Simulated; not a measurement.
MoH$_{2}$ClOF$_{5}$: nudged elastic band (part 1 of 2)

- system: MoH$_{2}$ClOF$_{5}$
- method: RKS PBE-D4/def2-SVP

The run did not end well. One setting was made poor on purpose. It belongs to a series of runs on one base structure; here: band between the two ends.

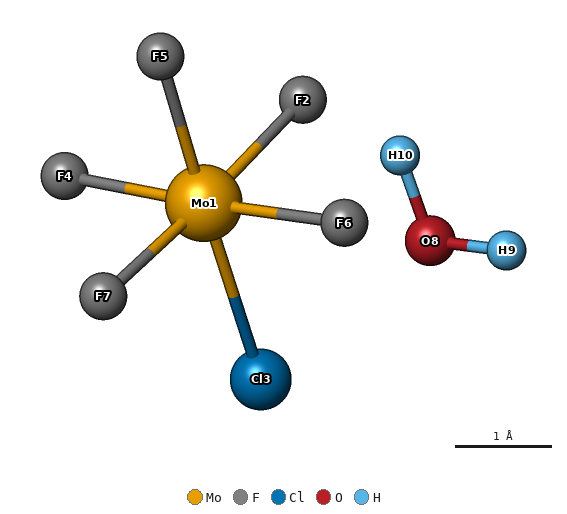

Fig. 1: The structure as given in the input (ball-and-stick view, seen at a tilt; atoms are numbered from 1 in the order of the input). Sticks mark near contacts. Bond lengths as drawn: Cl–Mo 2.27 Å, F–Mo 1.85 to 1.87 Å and H–O 0.98 Å.

### Input file
```yaml
crystal:
  periodic: [false, false, false]
  atoms:
    - { symbol: Mo, position_ang: [-0.254022, -0.0864, -0.37259] }
    - { symbol: F, position_ang: [-0.161059, 0.638126, 1.34974] }
    - { symbol: Cl, position_ang: [1.934804, 0.41336, -0.719352] }
    - { symbol: F, position_ang: [-0.766326, 1.56645, -1.014621] }
    - { symbol: F, position_ang: [-2.03738, -0.48334, -0.041414] }
    - { symbol: F, position_ang: [0.203764, -1.735429, 0.327285] }
    - { symbol: F, position_ang: [-0.455057, -0.827293, -2.053333] }
    - { symbol: O, position_ang: [2.396482, 1.569159, 1.982523] }
    - { symbol: H, position_ang: [2.652933, 0.713618, 2.377475] }
    - { symbol: H, position_ang: [1.44756, 1.62395, 2.212688] }
basis:
  gaussian: { orbitals: def2-SVP }
hamiltonian:
  xc: pbe
  dispersion: d4
neb:
  order_check: false
  images: 9
  f_tol: 0.03
  max_iterations: 3
  final_atoms:
    - { symbol: Mo, position_ang: [0.08873012, 0.17463755, -0.32020202] }
    - { symbol: F, position_ang: [1.94270583, -0.43605488, 2.84352479] }
    - { symbol: Cl, position_ang: [2.22173119, -0.14568798, -1.09390831] }
    - { symbol: F, position_ang: [-0.07604521, 1.82575142, -1.16666984] }
    - { symbol: F, position_ang: [-1.69693016, 0.27294176, 0.19321118] }
    - { symbol: F, position_ang: [0.19508731, -1.36777018, 0.67328481] }
    - { symbol: F, position_ang: [-0.53431704, -0.58551222, -1.8867603] }
    - { symbol: O, position_ang: [0.64873792, 1.20852171, 1.16101503] }
    - { symbol: H, position_ang: [0.71961157, 2.18397589, 1.20158303] }
    - { symbol: H, position_ang: [1.45238748, 0.26139793, 2.44332264] }
  initial_path:
    images:
      - { positions_ang: [[-0.254022, -0.0864, -0.37259], [-0.161059, 0.638126, 1.34974], [1.934804, 0.41336, -0.719352], [-0.766326, 1.56645, -1.014621], [-2.03738, -0.48334, -0.041414], [0.203764, -1.735429, 0.327285], [-0.455057, -0.827293, -2.053333], [2.396482, 1.569159, 1.982523], [2.652933, 0.713618, 2.377475], [1.44756, 1.62395, 2.212688]] }
      - { positions_ang: [[-0.20032275, -0.07973349, -0.29173107], [-0.13847715, 0.55287308, 1.50662269], [2.01252592, 0.32487331, -0.55599046], [-0.61255334, 1.59375225, -0.8496823], [-1.98084662, -0.40096249, -0.03686641], [0.16829343, -1.75016242, 0.31249535], [-0.35069373, -0.71668601, -1.98739475], [2.1978316, 1.55811096, 1.69849856], [2.54652407, 0.79854265, 2.13512845], [1.31941756, 1.51159315, 2.11732095]] }
      - { positions_ang: [[-0.14662351, -0.07306697, -0.21087215], [-0.11589529, 0.46762016, 1.66350537], [2.09024785, 0.23638663, -0.39262892], [-0.45878067, 1.6210545, -0.68474359], [-1.92431324, -0.31858498, -0.03231882], [0.13282286, -1.76489585, 0.2977057], [-0.24633047, -0.60607901, -1.92145651], [1.9991812, 1.54706292, 1.41447413], [2.44011515, 0.88346731, 1.89278189], [1.19127512, 1.3992363, 2.0219539]] }
      - { positions_ang: [[-0.09292426, -0.06640046, -0.13001322], [-0.09331344, 0.38236724, 1.82038806], [2.16796977, 0.14789994, -0.22926738], [-0.30500801, 1.64835674, -0.51980489], [-1.86777985, -0.23620747, -0.02777123], [0.09735229, -1.77962927, 0.28291605], [-0.1419672, -0.49547202, -1.85551826], [1.8005308, 1.53601488, 1.13044969], [2.33370622, 0.96839196, 1.65043534], [1.06313268, 1.28687945, 1.92658685]] }
      - { positions_ang: [[-0.03922501, -0.05973395, -0.04915429], [-0.07073159, 0.29711432, 1.97727075], [2.24569169, 0.05941326, -0.06590584], [-0.15123535, 1.67565899, -0.35486619], [-1.81124647, -0.15382996, -0.02322364], [0.06188172, -1.79436269, 0.2681264], [-0.03760393, -0.38486502, -1.78958001], [1.6018804, 1.52496685, 0.84642525], [2.22729729, 1.05331661, 1.40808878], [0.93499024, 1.1745226, 1.83121979]] }
      - { positions_ang: [[0.01447423, -0.05306744, 0.03170463], [-0.04814973, 0.21186141, 2.13415343], [2.32341362, -0.02907343, 0.0974557], [0.00253732, 1.70296124, -0.18992748], [-1.75471309, -0.07145246, -0.01867605], [0.02641115, -1.80909611, 0.25333675], [0.06675934, -0.27425803, -1.72364177], [1.40323, 1.51391881, 0.56240081], [2.12088837, 1.13824127, 1.16574223], [0.8068478, 1.06216575, 1.73585274]] }
      - { positions_ang: [[0.02932541, -0.00752644, -0.0386767], [0.35002138, 0.08227815, 2.2760277], [2.30307713, -0.05239634, -0.14081711], [-0.01317919, 1.72751928, -0.38527596], [-1.7431565, -0.00257361, 0.0237014], [0.06014638, -1.72083093, 0.33732636], [-0.05345594, -0.33650887, -1.75626547], [1.25233158, 1.45283939, 0.68212366], [1.84063301, 1.34738819, 1.17291039], [0.93595574, 0.90201218, 1.87734672]] }
      - { positions_ang: [[0.04417659, 0.03801456, -0.10905803], [0.74819249, -0.04730511, 2.41790197], [2.28274065, -0.07571925, -0.37908991], [-0.0288957, 1.75207731, -0.58062443], [-1.73159992, 0.06630523, 0.06607884], [0.09388161, -1.63256574, 0.42131598], [-0.17367121, -0.39875971, -1.78888918], [1.10143317, 1.39175997, 0.8018465], [1.56037765, 1.55653512, 1.18007855], [1.06506367, 0.74185862, 2.0188407]] }
      - { positions_ang: [[0.05902777, 0.08355555, -0.17943936], [1.14636361, -0.17688837, 2.55977624], [2.26240416, -0.09904216, -0.61736271], [-0.0446122, 1.77663535, -0.7759729], [-1.72004333, 0.13518407, 0.10845629], [0.12761684, -1.54430056, 0.50530559], [-0.29388649, -0.46101054, -1.82151289], [0.95053475, 1.33068055, 0.92156934], [1.28012229, 1.76568204, 1.18724671], [1.19417161, 0.58170506, 2.16033468]] }
      - { positions_ang: [[0.07387894, 0.12909655, -0.24982069], [1.54453472, -0.30647162, 2.70165052], [2.24206767, -0.12236507, -0.85563551], [-0.06032871, 1.80119339, -0.97132137], [-1.70848675, 0.20406292, 0.15083373], [0.16135208, -1.45603537, 0.5892952], [-0.41410177, -0.52326138, -1.85413659], [0.79963634, 1.26960113, 1.04129218], [0.99986693, 1.97482897, 1.19441487], [1.32327954, 0.42155149, 2.30182866]] }
      - { positions_ang: [[0.08873012, 0.17463755, -0.32020202], [1.94270583, -0.43605488, 2.84352479], [2.22173119, -0.14568798, -1.09390831], [-0.07604521, 1.82575142, -1.16666984], [-1.69693016, 0.27294176, 0.19321118], [0.19508731, -1.36777018, 0.67328481], [-0.53431704, -0.58551222, -1.8867603], [0.64873792, 1.20852171, 1.16101503], [0.71961157, 2.18397589, 1.20158303], [1.45238748, 0.26139793, 2.44332264]] }
```

Run on 4 threads of Arm Neoverse V2, 24 GiB of memory available, shared host.

Run as:
```bash
dft run input.yaml --threads 4 --pin off --max-ram 5120MiB --backend cpu --events-out ev --progress --plain --runs-dir out
```

### What the program printed
```
Engine: dft, aarch64-unknown-linux-gnu
Functional definition: PBE
  parameter kappa = 0.804
  parameter beta = 0.06672455060314922
  exchange = pbe_x(kappa = kappa, mu = beta*pi^2/3)
  correlation = pbe_c(beta = beta)
1497 factors; their error is unknown
mean field evaluation 1: about -29997.0903 eV, gradient 9.7e1 eV
mean field evaluation 2: about -29595.1831 eV, gradient 3.5e2 eV
mean field evaluation 4: about -30006.9651 eV, gradient 5.5e1 eV
mean field evaluation 8: about -30013.7906 eV, gradient 5.0e0 eV
mean field evaluation 16: about -30013.7758 eV, gradient 3.5e-2 eV
mean field evaluation 32: about -30013.6333 eV, gradient 1.7e0 eV
mean field -30013.77576587 eV, -1102.9859153277 hartree, gradient 2.5e-5 eV, S^2 0.000000; 3 other end points of the search recorded, 0 dependent functions left out
the calculation of the forces begins
reference -30013.77583972 eV, -1102.9859180417 hartree; 43, 43 occupied and 100, 100 virtual orbitals, 1497 factors
1497 factors; their error is unknown
mean field evaluation 64: about -30013.5123 eV, gradient 2.3e-4 eV
mean field -30013.51232579 eV, -1102.9762340834 hartree, gradient 4.8e-5 eV, S^2 0.000000; 0 other end points of the search recorded, 0 dependent functions left out
[... from here on the field's lines of each further geometry are left out, up to the last ...]
NEB iter   1: max|band force component| = 5.577e1 eV/Å  barrier→ = 13.9150 eV  barrier← = 13.6637 eV  Δτ_max = 0.2000 Å  (1399 SCF iters)
NEB iter   2: max|band force component| = 1.159e1 eV/Å  barrier→ = 4.7172 eV  barrier← = 4.4659 eV  Δτ_max = 0.1996 Å  (407 SCF iters)
the calculation of the forces begins
reference -30011.65530241 eV, -1102.9079897328 hartree; 43, 43 occupied and 100, 100 virtual orbitals, 1497 factors
these checks for a lower state are left out or cut short: starts, cluster_reference, orbital_swaps, neighbouring_geometries, increment
1497 factors; their error is unknown
mean field -30013.31686209 eV, -1102.9690509249 hartree, gradient 1.9e-5 eV, S^2 0.000000; 0 other end points of the search recorded, 0 dependent functions left out
the calculation of the forces begins
reference -30013.31693808 eV, -1102.9690537175 hartree; 43, 43 occupied and 100, 100 virtual orbitals, 1497 factors
NEB iter   3: max|band force component| = 7.364e0 eV/Å  barrier→ = 2.1730 eV  barrier← = 1.9217 eV  Δτ_max = 0.2000 Å  (381 SCF iters)
```

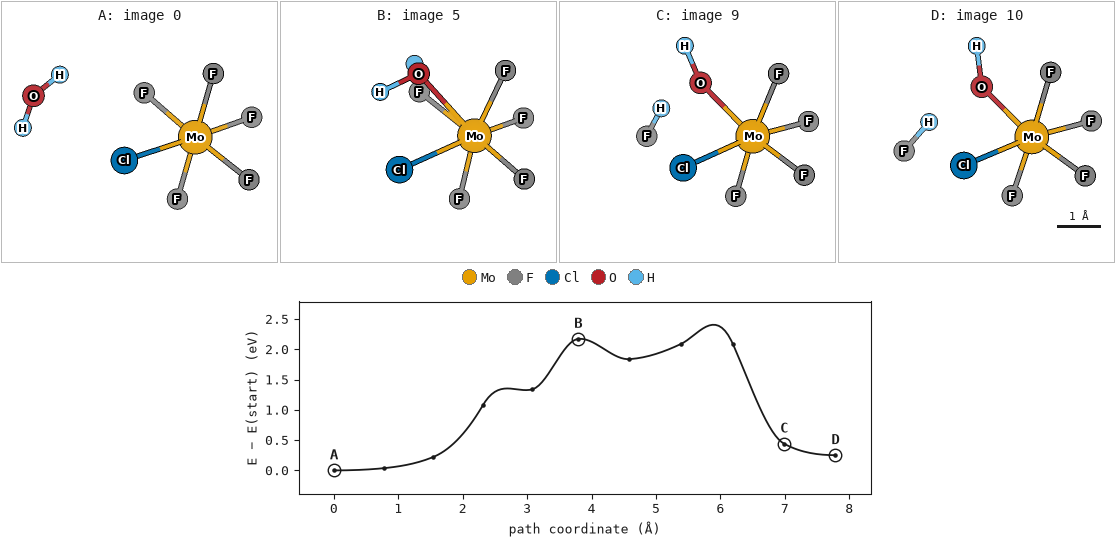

Fig. 2: Images of the last band (counted from 0; ball-and-stick, seen at a tilt) above the energy along the path; the line is a cubic interpolation that uses the forces. The highest image is number 5, 2.173 eV above the start and 1.922 eV above the end; the end lies 0.251 eV above the start. The path is 7.78 Å long. The band had not converged after 3 iterations.

Run time: the PBE-D4/def2-SVP path search behind this (10 atoms in its input) lasted 74 s of wall time on 4 threads of Arm Neoverse V2. The machine was shared with other jobs. The program was a development build.
